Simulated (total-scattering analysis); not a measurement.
# Who sits next to whom in liquid CaSiO₃?

The sample is liquid CaSiO₃ at 2200 K, 70 atoms in a periodic box. The method: ab initio molecular dynamics, DFT, PBE, plane waves, PAW, Langevin thermostat, no spin, fixed volume, run in the unnamed code. The density is 2.45 g/cm³. All curves are averages over 0.7 ps. Such a short run of a small cell gives bond lengths well, but not slow rearrangements or the number of rare bonds. It starts from the last frame of a classical run.

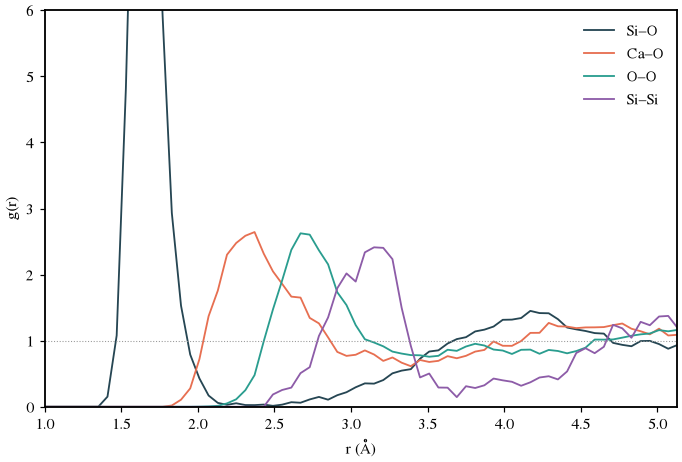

The first peak of Si–O runs out of the frame, up to g = 12. The Si–O curve has its first peak at 1.63 Å and its first minimum at 2.38 Å. Counting up to there gives 4.00 O atoms around each Si. The count from the other side follows from the composition: 4.00 × 0.200/0.600 = 1.33 Si around each O. Between this shell and the next g(r) falls nearly to zero, so the count doesn't depend on the exact end. Ca–Si and Ca–Ca are left out. O–O and Si–Si pairs mostly aren't bonded: their first peaks are distances between second neighbours. Where g is still large at the end of a shell, the count depends much on where that end is set.

| pair a–b | first peak (Å) | end of the first shell (Å) | g there | b around a | a around b |
| --- | --- | --- | --- | --- | --- |
| Si–O | 1.63 | 2.38 | 0.03 | 4.00 | 1.33 |
| Ca–O | 2.35 | 3.40 | 0.67 | 6.41 | 2.13 |
| O–O | 2.69 | 3.48 | 0.77 | 6.37 | 6.37 |
| Si–Si | 3.18 | 3.72 | 0.24 | 2.01 | 2.01 |

Values given without a source come from calculations.

Cost of the run (unnamed code, dynamics of 582 steps, PBE, CaSiO3, 70 atoms, k-mesh 1×1×1, cutoff 420 eV): 76 min of wall time on 4 threads of Arm Neoverse V1, shared host.
